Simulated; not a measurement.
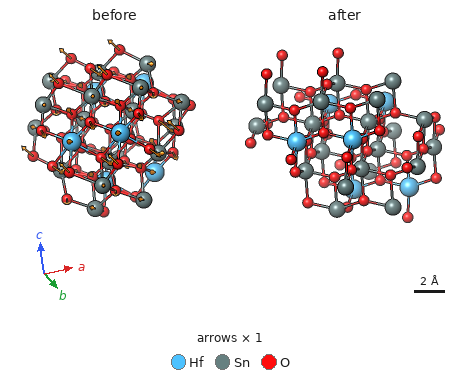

The structure of a crystal of HfSn3O8 (a generated structure, set up in P1) (coarse preliminary run) before (left) and after (right) a relaxation, at one scale. The orange arrows give the displacements (the part carried along by the change of the cell is left out), at their true length.

A ball-and-stick model of the atoms within 5.8 Å of the atom that moves most (axes of the cell of the calculation, reduced to other axes), seen from a free direction. Lengths and directions refer to the drawn axes.

Computed with an electronic-structure code, DFT PBE, scalar-relativistic, plane waves, PAW. Set-up: plane-wave cutoff 420 eV; k-point mesh 4 × 2 × 2; occupations gaussian; smearing width 0.1 eV; no spin polarisation; cell and atoms relaxed; force threshold 0.025 eV/Å; at most 60 steps.

**What changed between the two?**

The run was cut off at its time limit before the relaxation converged, so the last structure is only a point on the way. An O atom moves most relative to the cell: 1.38 Å along [3 1 −2]. By element the largest moves are O 1.38 Å, Hf 0.82 Å, Sn 0.72 Å. Cell: a 3.578 → 3.969 Å (+10.9 %), b 6.146 → 8.092 Å (+31.7 %), c 6.236 → 6.122 Å (−1.8 %), α 107.9° → 113.0°, β 91.0° → 105.5°, γ 90.1° → 77.1°. Volume +32.5 %. Among the contacts that change: O–Sn 1.896 → 4.167 Å, O–Sn 2.199 → 4.201 Å, Hf–O 2.206 → 4.203 Å, Hf–O 2.265 → 4.187 Å. Bonds break, among them: Hf–O (2.21 → 4.20 Å), Hf–O (2.27 → 4.19 Å), O–Sn (1.90 → 4.17 Å), O–Sn (2.20 → 4.20 Å). Bond angles that change, for instance: O–Hf–O 105.7° → 166.0°, O–Sn–O 109.3° → 166.6°, O–Sn–O 110.0° → 167.2°. The space group stays P1 (No. 1). The energy falls by 6.835 eV per cell of the calculation in 20 accepted moves (24 points after the start). Largest force component: 7 eV/Å at the start, 0.42 eV/Å at the end. The pressure goes from 23.10 to −3.90 GPa. The line search rejected the trial step at point 5 of the run. The SCF was repeated 3 times at an unchanged geometry on a basis and grid sized afresh for the cell, which shifted the energy by 0.129 eV per cell of the calculation at most. The run took 9.7 min on 1 thread of Intel(R) Xeon(R) Processor @ 2.50GHz (Skylake/Cascade Lake) (shared host), peak memory 0.48 GiB.
